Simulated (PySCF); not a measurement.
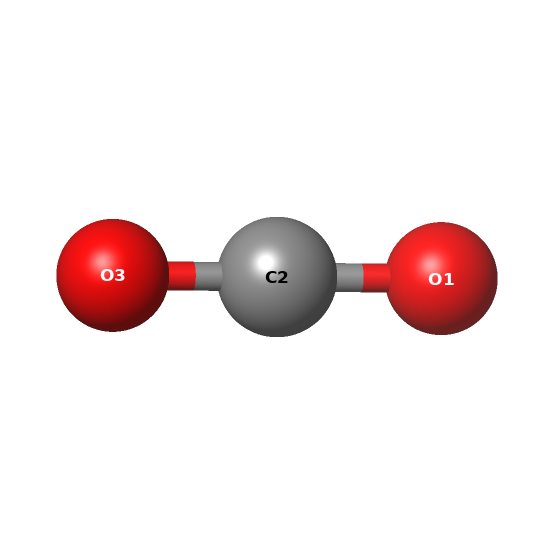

Computed geometry: PBE0-D3(BJ)/def2-SVP optimisation. No frequency run is at hand to confirm it as a minimum. Level of theory: PBE/pcJ-1 indirect spin-spin coupling, non-relativistic, gas phase (PySCF 2.14.0). Isotopes: 13C, 17O.

Give the spin–spin coupling constants of these pairs, with the number of bonds between them: O1/C2, C2/O3, O1/O3.

```json
{"pair": "O1, C2", "bonds apart": "1", "J (Hz)": "25.8"}
{"pair": "C2, O3", "bonds apart": "1", "J (Hz)": "25.9"}
{"pair": "O1, O3", "bonds apart": "2", "J (Hz)": "0.9"}
```

Timing: the PBE/pcJ-1 indirect spin-spin coupling run behind this (3 atoms in its input) needed 5 s on one thread (processor not recorded).
